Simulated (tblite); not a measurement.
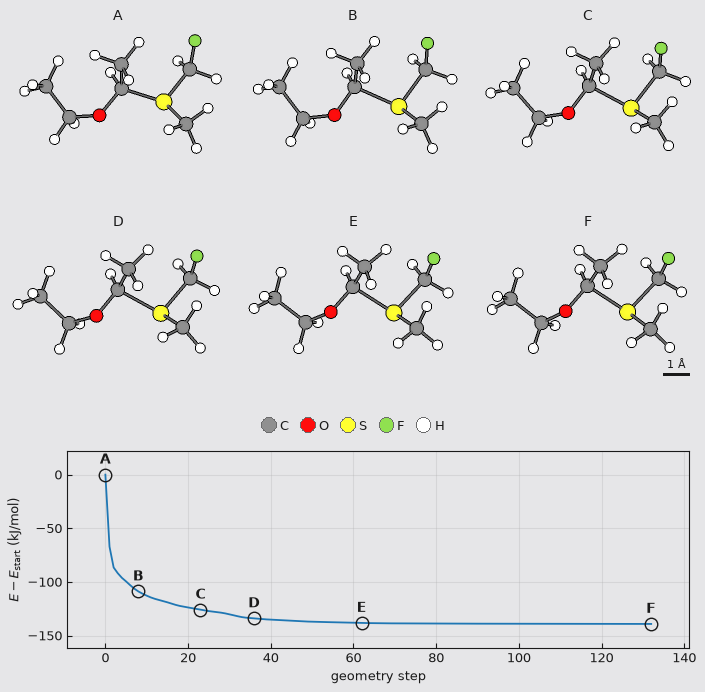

Frames of a relaxation of C6H14FOS (charge +1), marked on the history of the run. Style: ball-and-stick. Shown at a tilt.

Theory: GFN2-xTB geometry optimisation, gas phase in tblite. 

What happens along the run?

Answer. Over 132 geometry steps the energy falls by 139.2 kJ/mol. An H atom moves most after the best rigid fit: 0.81 Å. By element the largest moves are H 0.81 Å, O 0.49 Å, F 0.49 Å, C 0.45 Å, S 0.37 Å. Some distances before and after: C–S 1.763 → 2.059 Å, C–S 1.758 → 1.848 Å, C–O 1.361 → 1.437 Å, C–O 1.380 → 1.328 Å. Bond angles that change, for instance: C–S–C 114.5° → 101.2°, S–C–H 109.6° → 98.1°, O–C–S 114.1° → 102.9°. Among other motions, groups turn about C–O by about 35°, C–S by about 30°, C–O by about 20°. From step 0 to 8: the S atom moves most (0.25 Å), energy −108.9 kJ/mol. From step 8 to 23: an H atom moves most (0.28 Å), energy −17.0 kJ/mol. From step 23 to 36: an H atom moves most (0.29 Å), energy −8.10 kJ/mol. From step 36 to 62: an H atom moves most (0.27 Å), energy −4.26 kJ/mol. From step 62 to 132: an H atom moves most (0.20 Å), energy −0.91 kJ/mol.

Cost: the GFN2-xTB geometry optimisation behind this (23 atoms in its input) took 1.2 s of wall time on one thread of Arm Neoverse V1, with a peak memory of 0.18 GiB. The host was shared, so the time is rough.
